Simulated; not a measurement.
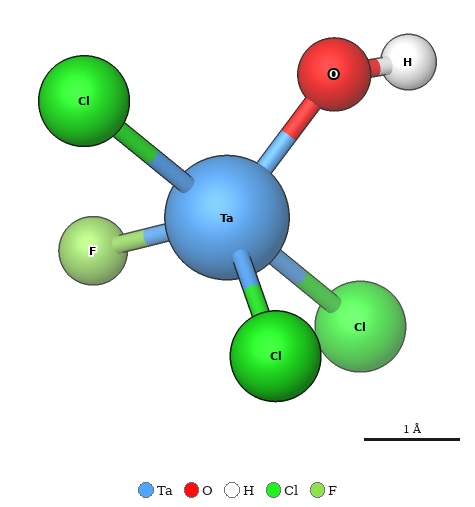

**Figure 1.** The input geometry (ball-and-stick view, seen at a tilt). Sticks mark near contacts.

**Run report: TaHCl3OF, molecular dynamics**

System: TaHCl3OF.
Method: RKS PBE/def2-SVP.

One setting was made poor on purpose. It belongs to a series of runs on one base structure; here: dynamics from the start.

## The input
```yaml
crystal:
  periodic: [false, false, false]
  atoms:
    - { symbol: Ta, position_ang: [-0.028493, -0.025798, -0.015748] }
    - { symbol: O, position_ang: [1.859172, -0.061059, 0.021107] }
    - { symbol: H, position_ang: [2.456559, -0.17277, 0.783465] }
    - { symbol: Cl, position_ang: [-0.038215, -0.189029, 2.346563] }
    - { symbol: Cl, position_ang: [-0.005236, -0.108377, -2.356718] }
    - { symbol: Cl, position_ang: [-0.979195, 2.075463, 0.034364] }
    - { symbol: F, position_ang: [-1.087492, -1.581628, -0.022733] }
basis:
  gaussian: { orbitals: def2-SVP }
hamiltonian:
  xc: pbe
md:
  timestep: 2.0
  n_steps: 40
  ensemble: nvt_nose_hoover
  temperature: 700.0
  initial_velocities: maxwell_boltzmann
  seed: 34723
  nose_hoover: { tau: 50.0, chain_length: 3 }
```

Run as:
```bash
dft run input.yaml --threads 4 --pin off --max-ram 5120MiB --backend cpu --events-out ev --progress --plain --runs-dir out
```

## Log
```
Engine: dft, aarch64-unknown-linux-gnu
Functional definition: PBE
  parameter kappa = 0.804
  parameter beta = 0.06672455060314922
  exchange = pbe_x(kappa = kappa, mu = beta*pi^2/3)
  correlation = pbe_c(beta = beta)
1238 factors; their error is unknown
mean field evaluation 1: about -43865.4884 eV, gradient 6.8e1 eV
mean field evaluation 2: about -43677.6080 eV, gradient 2.8e2 eV
mean field evaluation 4: about -43873.4991 eV, gradient 1.4e1 eV
mean field evaluation 8: about -43873.9012 eV, gradient 2.9e-1 eV
mean field evaluation 16: about -43873.8301 eV, gradient 1.4e-3 eV
mean field -43873.83013434 eV, -1612.3335186867 hartree, gradient 2.2e-5 eV, S^2 0.000000; 0 other end points of the search recorded, 0 dependent functions left out
the calculation of the forces begins
reference -43873.83019751 eV, -1612.3335210084 hartree; 41, 41 occupied and 78, 78 virtual orbitals, 1238 factors
md step     0: t =     0.00 fs  T =   700.0 K  F+E_penalty+E_count = -43873.83013434 eV  E_kin = 0.452410 eV  conserved = -43873.37772434 eV  (32 SCF iters)
these checks for a lower state are left out or cut short: starts, cluster_reference, orbital_swaps, neighbouring_geometries, increment
1238 factors; their error is unknown
mean field -43873.79760055 eV, -1612.3323230922 hartree, gradient 2.3e-5 eV, S^2 0.000000; 0 other end points of the search recorded, 0 dependent functions left out
[... from here on the field's lines of each further geometry are left out, up to the last ...]
md step     1: t =     2.00 fs  T =   675.4 K  F+E_penalty+E_count = -43873.79760055 eV  E_kin = 0.436524 eV  conserved = -43873.36108236 eV  (31 SCF iters)
md step     2: t =     4.00 fs  T =   651.3 K  F+E_penalty+E_count = -43873.79516893 eV  E_kin = 0.420933 eV  conserved = -43873.37429588 eV  (32 SCF iters)
md step     3: t =     6.00 fs  T =   574.0 K  F+E_penalty+E_count = -43873.73402176 eV  E_kin = 0.370968 eV  conserved = -43873.36326173 eV  (32 SCF iters)
md step     4: t =     8.00 fs  T =   549.2 K  F+E_penalty+E_count = -43873.73041596 eV  E_kin = 0.354929 eV  conserved = -43873.37603089 eV  (32 SCF iters)
md step     5: t =    10.00 fs  T =   478.8 K  F+E_penalty+E_count = -43873.66599961 eV  E_kin = 0.309480 eV  conserved = -43873.35760797 eV  (32 SCF iters)
md step     6: t =    12.00 fs  T =   447.8 K  F+E_penalty+E_count = -43873.65986135 eV  E_kin = 0.289408 eV  conserved = -43873.37233518 eV  (32 SCF iters)
md step     7: t =    14.00 fs  T =   386.9 K  F+E_penalty+E_count = -43873.60820992 eV  E_kin = 0.250070 eV  conserved = -43873.36105665 eV  (31 SCF iters)
md step     8: t =    16.00 fs  T =   393.4 K  F+E_penalty+E_count = -43873.62505309 eV  E_kin = 0.254222 eV  conserved = -43873.37508625 eV  (31 SCF iters)
md step     9: t =    18.00 fs  T =   351.9 K  F+E_penalty+E_count = -43873.57750633 eV  E_kin = 0.227448 eV  conserved = -43873.35594984 eV  (31 SCF iters)
md step    10: t =    20.00 fs  T =   351.1 K  F+E_penalty+E_count = -43873.59152167 eV  E_kin = 0.226888 eV  conserved = -43873.37245460 eV  (32 SCF iters)
md step    11: t =    22.00 fs  T =   297.4 K  F+E_penalty+E_count = -43873.54231665 eV  E_kin = 0.192220 eV  conserved = -43873.36006148 eV  (32 SCF iters)
md step    12: t =    24.00 fs  T =   295.7 K  F+E_penalty+E_count = -43873.55300460 eV  E_kin = 0.191095 eV  conserved = -43873.37422853 eV  (32 SCF iters)
md step    13: t =    26.00 fs  T =   236.3 K  F+E_penalty+E_count = -43873.49146949 eV  E_kin = 0.152740 eV  conserved = -43873.35351672 eV  (33 SCF iters)
md step    14: t =    28.00 fs  T =   230.2 K  F+E_penalty+E_count = -43873.50327137 eV  E_kin = 0.148777 eV  conserved = -43873.37181565 eV  (32 SCF iters)
md step    15: t =    30.00 fs  T =   175.7 K  F+E_penalty+E_count = -43873.45150935 eV  E_kin = 0.113564 eV  conserved = -43873.35779733 eV  (31 SCF iters)
md step    16: t =    32.00 fs  T =   193.1 K  F+E_penalty+E_count = -43873.47491325 eV  E_kin = 0.124825 eV  conserved = -43873.37258693 eV  (32 SCF iters)
md step    17: t =    34.00 fs  T =   168.1 K  F+E_penalty+E_count = -43873.43385375 eV  E_kin = 0.108667 eV  conserved = -43873.35060347 eV  (32 SCF iters)
md step    18: t =    36.00 fs  T =   216.6 K  F+E_penalty+E_count = -43873.48251880 eV  E_kin = 0.139976 eV  conserved = -43873.37144927 eV  (33 SCF iters)
md step    19: t =    38.00 fs  T =   221.6 K  F+E_penalty+E_count = -43873.46624224 eV  E_kin = 0.143241 eV  conserved = -43873.35627722 eV  (32 SCF iters)
md step    20: t =    40.00 fs  T =   305.9 K  F+E_penalty+E_count = -43873.53142577 eV  E_kin = 0.197708 eV  conserved = -43873.37273445 eV  (32 SCF iters)
md step    21: t =    42.00 fs  T =   335.5 K  F+E_penalty+E_count = -43873.51873732 eV  E_kin = 0.216821 eV  conserved = -43873.34840658 eV  (33 SCF iters)
md step    22: t =    44.00 fs  T =   424.4 K  F+E_penalty+E_count = -43873.59026918 eV  E_kin = 0.274304 eV  conserved = -43873.37184429 eV  (32 SCF iters)
md step    23: t =    46.00 fs  T =   439.3 K  F+E_penalty+E_count = -43873.57210618 eV  E_kin = 0.283920 eV  conserved = -43873.35521429 eV  (32 SCF iters)
md step    24: t =    48.00 fs  T =   511.0 K  F+E_penalty+E_count = -43873.62460856 eV  E_kin = 0.330275 eV  conserved = -43873.37406835 eV  (32 SCF iters)
md step    25: t =    50.00 fs  T =   496.4 K  F+E_penalty+E_count = -43873.57135421 eV  E_kin = 0.320808 eV  conserved = -43873.34408047 eV  (32 SCF iters)
md step    26: t =    52.00 fs  T =   528.9 K  F+E_penalty+E_count = -43873.60157077 eV  E_kin = 0.341805 eV  conserved = -43873.36759541 eV  (32 SCF iters)
md step    27: t =    54.00 fs  T =   485.6 K  F+E_penalty+E_count = -43873.54125639 eV  E_kin = 0.313835 eV  conserved = -43873.34955341 eV  (32 SCF iters)
md step    28: t =    56.00 fs  T =   525.3 K  F+E_penalty+E_count = -43873.57507786 eV  E_kin = 0.339478 eV  conserved = -43873.37206863 eV  (32 SCF iters)
md step    29: t =    58.00 fs  T =   506.4 K  F+E_penalty+E_count = -43873.51306414 eV  E_kin = 0.327309 eV  conserved = -43873.33683849 eV  (31 SCF iters)
md step    30: t =    60.00 fs  T =   560.8 K  F+E_penalty+E_count = -43873.55194739 eV  E_kin = 0.362419 eV  conserved = -43873.35559283 eV  (32 SCF iters)
md step    31: t =    62.00 fs  T =   554.4 K  F+E_penalty+E_count = -43873.51754777 eV  E_kin = 0.358287 eV  conserved = -43873.34070454 eV  (32 SCF iters)
md step    32: t =    64.00 fs  T =   618.4 K  F+E_penalty+E_count = -43873.56988771 eV  E_kin = 0.399665 eV  conserved = -43873.36740853 eV  (32 SCF iters)
md step    33: t =    66.00 fs  T =   599.0 K  F+E_penalty+E_count = -43873.50639879 eV  E_kin = 0.387150 eV  conserved = -43873.33219940 eV  (32 SCF iters)
md step    34: t =    68.00 fs  T =   612.0 K  F+E_penalty+E_count = -43873.50685838 eV  E_kin = 0.395527 eV  conserved = -43873.33930145 eV  (32 SCF iters)
md step    35: t =    70.00 fs  T =   549.7 K  F+E_penalty+E_count = -43873.44010985 eV  E_kin = 0.355284 eV  conserved = -43873.32654523 eV  (33 SCF iters)
md step    36: t =    72.00 fs  T =   553.4 K  F+E_penalty+E_count = -43873.45980151 eV  E_kin = 0.357662 eV  conserved = -43873.35629088 eV  (32 SCF iters)
md step    37: t =    74.00 fs  T =   495.3 K  F+E_penalty+E_count = -43873.37431551 eV  E_kin = 0.320082 eV  conserved = -43873.31963821 eV  (33 SCF iters)
md step    38: t =    76.00 fs  T =   504.0 K  F+E_penalty+E_count = -43873.36912259 eV  E_kin = 0.325731 eV  conserved = -43873.31900077 eV  (32 SCF iters)
md step    39: t =    78.00 fs  T =   473.2 K  F+E_penalty+E_count = -43873.32693115 eV  E_kin = 0.305847 eV  conserved = -43873.30619238 eV  (32 SCF iters)
the calculation of the forces begins
reference -43873.41646509 eV, -1612.3183166222 hartree; 41, 41 occupied and 78, 78 virtual orbitals, 1238 factors
1238 factors; their error is unknown
mean field -43873.41640186 eV, -1612.3183142985 hartree, gradient 7.4e-6 eV, S^2 0.000000; 1 other end points of the search recorded, 0 dependent functions left out
the calculation of the forces begins
reference -43873.41646509 eV, -1612.3183166222 hartree; 41, 41 occupied and 78, 78 virtual orbitals, 1238 factors
md step    40: t =    80.00 fs  T =   566.1 K  F+E_penalty+E_count = -43873.41640186 eV  E_kin = 0.365887 eV  conserved = -43873.34520368 eV  (33 SCF iters)
```

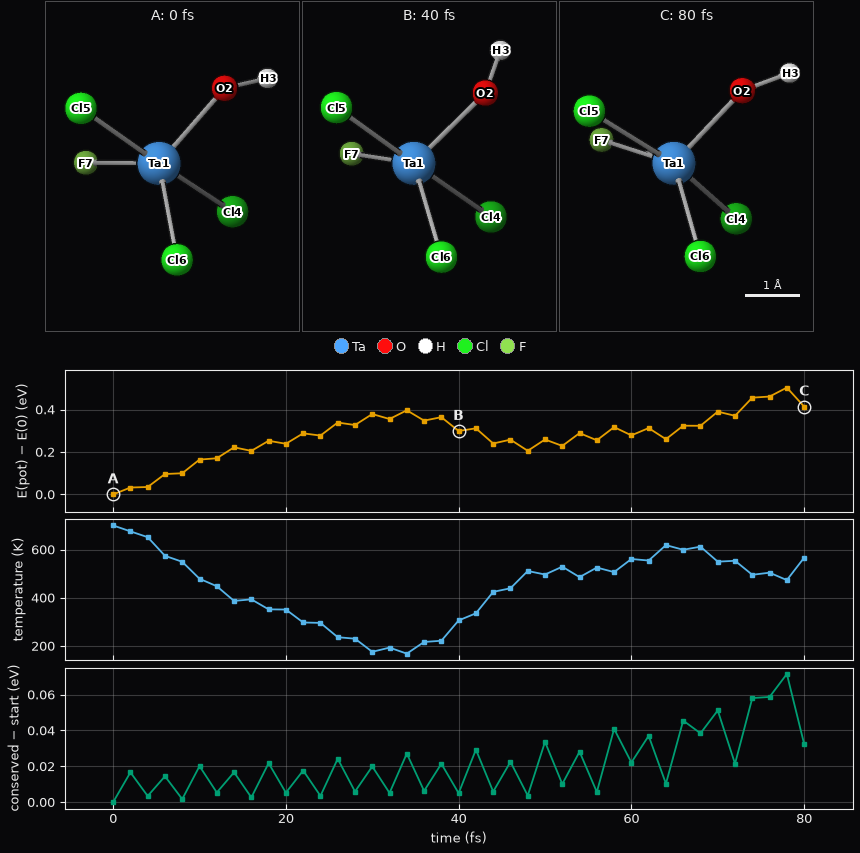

**Figure 2.** Frames of the molecular dynamics (ball-and-stick, seen at a tilt) above the curves, on which the letters mark them. The trajectory kept here has 41 frames over 80 fs. The temperature starts at 700 K, ranges from 168 to 700 K and averages 507 K over the second half. The potential energy ends 0.414 eV above its first value. The conserved quantity stays within 0.072 eV. After an unweighted best fit of the last frame on the first, the root-mean-square displacement is 0.26 Å.

```
Total energy: -43873.41646509 eV, -1612.3183166222 hartree
Atom 0 at    -0.032430    -0.043559     0.022691 Å, force     2.141688    -0.272755    -3.330241 eV/Å
Atom 1 at     1.885909     0.087657    -0.040537 Å, force    -2.778387    -0.503431    -0.449828 eV/Å
Atom 2 at     2.714436     0.270525     0.387146 Å, force     0.888142     0.207095     0.643724 eV/Å
Atom 3 at    -0.239402    -0.124941     2.230748 Å, force    -0.262599    -0.340445     2.272721 eV/Å
Atom 4 at    -0.152139    -0.134392    -2.392781 Å, force    -0.133431     0.231164     0.647204 eV/Å
Atom 5 at    -0.787394     2.174267     0.083928 Å, force    -0.141693    -0.398684    -0.226001 eV/Å
Atom 6 at    -0.794567    -1.816628    -0.124987 Å, force     0.286280     1.077056     0.442420 eV/Å
Dipole moment:     0.498857     0.133929     0.479130 e Å
```

## Trajectory as extended XYZ (Å, eV, eV/Å), 14 of the 41 frames kept, from step=0 to step=40
```
7
Properties=species:S:1:pos:R:3:forces:R:3 step=0 time_fs=0.0 energy=-43873.83013 temperature=700.0
Ta   -0.0285   -0.0258   -0.0157   -0.0067  -0.0063   0.0005
O     1.8592   -0.0611    0.0211   -0.0006   0.0081   0.0026
H     2.4566   -0.1728    0.7835    0.0039  -0.0031   0.0033
Cl   -0.0382   -0.1890    2.3466   -0.0029  -0.0048  -0.0072
Cl   -0.0052   -0.1084   -2.3567    0.0001  -0.0029  -0.0156
Cl   -0.9792    2.0755    0.0344    0.0021   0.0012   0.0046
F    -1.0875   -1.5816   -0.0227    0.0040   0.0078   0.0117
7
Properties=species:S:1:pos:R:3:forces:R:3 step=3 time_fs=6.0 energy=-43873.73402 temperature=574.0
Ta   -0.0319   -0.0288   -0.0300   -0.8197   0.5127   0.8132
O     1.8115   -0.0259    0.0176    2.3006  -0.6753   1.2637
H     2.4366   -0.3853    0.7292   -0.9481   0.6343  -1.1388
Cl   -0.0503   -0.1877    2.3848    0.0234   0.0121  -0.4788
Cl   -0.0006   -0.1037   -2.3510   -0.0937  -0.0401  -0.3334
Cl   -0.9555    2.0786    0.0465   -0.0795   0.1064  -0.0414
F    -1.0442   -1.5888    0.0144   -0.3831  -0.5501  -0.0847
7
Properties=species:S:1:pos:R:3:forces:R:3 step=6 time_fs=12.0 energy=-43873.65986 temperature=447.8
Ta   -0.0368   -0.0308   -0.0428   -1.0140   0.7272   1.4970
O     1.7935    0.0049    0.0217    2.0006  -0.5208   0.5027
H     2.3792   -0.5431    0.5996   -0.1931   0.4423  -0.3133
Cl   -0.0621   -0.1862    2.4183    0.0359   0.0312  -0.8477
Cl    0.0032   -0.0993   -2.3485   -0.1693  -0.0863  -0.5651
Cl   -0.9324    2.0827    0.0583   -0.1402   0.1497  -0.0833
F    -1.0074   -1.6054    0.0499   -0.5199  -0.7433  -0.1902
7
Properties=species:S:1:pos:R:3:forces:R:3 step=9 time_fs=18.0 energy=-43873.57751 temperature=351.9
Ta   -0.0435   -0.0315   -0.0527   -0.1843   0.4623   2.0920
O     1.8108    0.0287    0.0304   -0.3904   1.0403  -0.8358
H     2.3456   -0.6171    0.4592    1.3073  -1.1631   0.9477
Cl   -0.0737   -0.1844    2.4437    0.0307   0.0612  -1.1283
Cl    0.0053   -0.0958   -2.3513   -0.2153  -0.1269  -0.6196
Cl   -0.9107    2.0882    0.0693   -0.1856   0.1368  -0.1186
F    -0.9796   -1.6350    0.0821   -0.3623  -0.4104  -0.3375
7
Properties=species:S:1:pos:R:3:forces:R:3 step=12 time_fs=24.0 energy=-43873.55301 temperature=295.7
Ta   -0.0506   -0.0314   -0.0587    0.9264  -0.1100   2.5014
O     1.8424    0.0499    0.0382   -0.4453  -0.3095  -0.1167
H     2.4023   -0.6829    0.3683    0.0579   0.1917   0.0654
Cl   -0.0851   -0.1820    2.4585    0.0117   0.0916  -1.2951
Cl    0.0053   -0.0935   -2.3603   -0.2459  -0.1531  -0.5087
Cl   -0.8905    2.0952    0.0793   -0.2183   0.1082  -0.1473
F    -0.9580   -1.6722    0.1084   -0.0865   0.1811  -0.4990
7
Properties=species:S:1:pos:R:3:forces:R:3 step=15 time_fs=30.0 energy=-43873.45151 temperature=175.7
Ta   -0.0561   -0.0315   -0.0601    1.6679  -0.6104   2.5851
O     1.8651    0.0658    0.0440   -0.2288  -1.4224   0.1455
H     2.4893   -0.6986    0.2922   -1.0478   1.3331  -0.3160
Cl   -0.0966   -0.1786    2.4608   -0.0054   0.1124  -1.3538
Cl    0.0029   -0.0927   -2.3744   -0.2689  -0.1626  -0.2670
Cl   -0.8720    2.1034    0.0880   -0.2363   0.0698  -0.1712
F    -0.9376   -1.7070    0.1261    0.1191   0.6800  -0.6226
7
Properties=species:S:1:pos:R:3:forces:R:3 step=18 time_fs=36.0 energy=-43873.48252 temperature=216.6
Ta   -0.0586   -0.0327   -0.0565    1.8680  -0.7676   2.3144
O     1.8640    0.0742    0.0455   -1.1665  -0.3982  -0.2170
H     2.5348   -0.6233    0.2282   -0.3212   0.3155   0.0146
Cl   -0.1086   -0.1741    2.4497   -0.0149   0.1159  -1.2900
Cl   -0.0022   -0.0935   -2.3914   -0.2869  -0.1575   0.0429
Cl   -0.8553    2.1125    0.0953   -0.2451   0.0186  -0.1927
F    -0.9146   -1.7306    0.1329    0.1667   0.8733  -0.6721
7
Properties=species:S:1:pos:R:3:forces:R:3 step=22 time_fs=44.0 energy=-43873.59027 temperature=424.4
Ta   -0.0566   -0.0366   -0.0445    1.0403  -0.3520   1.4684
O     1.8154    0.0827    0.0374   -0.0254  -0.3651  -0.1192
H     2.5837   -0.5123    0.1935   -0.4015   0.3009  -0.0050
Cl   -0.1256   -0.1659    2.4143   -0.0270   0.0821  -0.9238
Cl   -0.0140   -0.0969   -2.4143   -0.3044  -0.1363   0.4070
Cl   -0.8357    2.1256    0.1025   -0.2532  -0.0372  -0.2189
F    -0.8781   -1.7395    0.1230   -0.0289   0.5075  -0.6086
7
Properties=species:S:1:pos:R:3:forces:R:3 step=25 time_fs=50.0 energy=-43873.57135 temperature=496.4
Ta   -0.0525   -0.0406   -0.0314   -0.2960   0.3183   0.5443
O     1.7678    0.0852    0.0263   -1.0150   1.1649  -0.4906
H     2.5552   -0.3816    0.1844    2.2010  -1.2156   0.4775
Cl   -0.1395   -0.1583    2.3748   -0.0349   0.0303  -0.4142
Cl   -0.0270   -0.1014   -2.4282   -0.3017  -0.1075   0.6153
Cl   -0.8229    2.1356    0.1057   -0.2550  -0.0775  -0.2371
F    -0.8490   -1.7349    0.1015   -0.2983  -0.1130  -0.4952
7
Properties=species:S:1:pos:R:3:forces:R:3 step=28 time_fs=56.0 energy=-43873.57508 temperature=525.3
Ta   -0.0487   -0.0443   -0.0163   -1.2288   0.9200  -0.5052
O     1.7384    0.0892    0.0122    2.0242   0.0921  -0.0273
H     2.6094   -0.2767    0.2056    0.3625  -0.0901   0.0847
Cl   -0.1548   -0.1499    2.3286   -0.0640  -0.0446   0.3266
Cl   -0.0439   -0.1072   -2.4370   -0.2944  -0.0659   0.7409
Cl   -0.8119    2.1456    0.1067   -0.2588  -0.1029  -0.2520
F    -0.8237   -1.7322    0.0693   -0.5406  -0.7085  -0.3676
7
Properties=species:S:1:pos:R:3:forces:R:3 step=31 time_fs=62.0 energy=-43873.51755 temperature=554.4
Ta   -0.0468   -0.0465   -0.0012   -0.3822   1.1131  -1.5903
O     1.7544    0.0925   -0.0028    3.5940  -0.5071   0.5567
H     2.7124   -0.1487    0.2442   -1.9711   0.4756  -0.4876
Cl   -0.1717   -0.1415    2.2828   -0.1233  -0.1350   1.2023
Cl   -0.0650   -0.1140   -2.4389   -0.2829  -0.0064   0.8226
Cl   -0.8028    2.1552    0.1053   -0.2610  -0.1506  -0.2632
F    -0.8066   -1.7419    0.0279   -0.5736  -0.7897  -0.2405
7
Properties=species:S:1:pos:R:3:forces:R:3 step=34 time_fs=68.0 energy=-43873.50686 temperature=612.0
Ta   -0.0454   -0.0467    0.0117    1.3702   0.7877  -2.6406
O     1.8082    0.0937   -0.0166    1.3634  -0.2594   0.5388
H     2.7678    0.0067    0.2791   -1.6972   0.0986  -0.4416
Cl   -0.1910   -0.1338    2.2459   -0.1970  -0.2297   2.0097
Cl   -0.0902   -0.1214   -2.4326   -0.2534   0.0685   0.8679
Cl   -0.7957    2.1639    0.1011   -0.2462  -0.2388  -0.2667
F    -0.7988   -1.7661   -0.0206   -0.3398  -0.2269  -0.0676
7
Properties=species:S:1:pos:R:3:forces:R:3 step=37 time_fs=74.0 energy=-43873.37432 temperature=495.3
Ta   -0.0412   -0.0454    0.0202    2.3848   0.2102  -3.3560
O     1.8645    0.0930   -0.0281   -4.2981  -0.3951  -0.9647
H     2.7238    0.1456    0.3039    2.5601   0.1250   1.1256
Cl   -0.2134   -0.1280    2.2267   -0.2528  -0.3069   2.4398
Cl   -0.1194   -0.1285   -2.4172   -0.1999   0.1496   0.8358
Cl   -0.7907    2.1706    0.0940   -0.2027  -0.3442  -0.2562
F    -0.7967   -1.7956   -0.0731    0.0086   0.5613   0.1758
7
Properties=species:S:1:pos:R:3:forces:R:3 step=40 time_fs=80.0 energy=-43873.41640 temperature=566.1
Ta   -0.0324   -0.0436    0.0227    2.1417  -0.2728  -3.3302
O     1.8859    0.0877   -0.0405   -2.7784  -0.5034  -0.4498
H     2.7144    0.2705    0.3871    0.8881   0.2071   0.6437
Cl   -0.2394   -0.1249    2.2307   -0.2626  -0.3404   2.2727
Cl   -0.1521   -0.1344   -2.3928   -0.1334   0.2312   0.6472
Cl   -0.7874    2.1743    0.0839   -0.1417  -0.3987  -0.2260
F    -0.7946   -1.8166   -0.1250    0.2863   1.0771   0.4424
```

## Key numbers

| quantity | value |
| --- | --- |
| outcome | finished |
| mean temperature over the second half | 507 K |
| trajectory | 40 steps, 80 fs |
| ensemble | nvt_nose_hoover |
| temperature in the input | 700.0 K |
| time step | 2.0 fs |
| potential energy (last step) | −43873.4165 eV |
| mean-field energy (last step) | −43873.4165 eV |
| largest force (length of the vector) (last step) | 3.969 eV/Å |
| hardware | 4 threads of Arm Neoverse V1, 24 GiB of memory available, shared host |
| wall time | 64 s (CPU time 4 min) |
| peak memory | 0.18 GiB |

## Remarks

A deliberately poor setting: time step. So short a trajectory is not equilibrated.
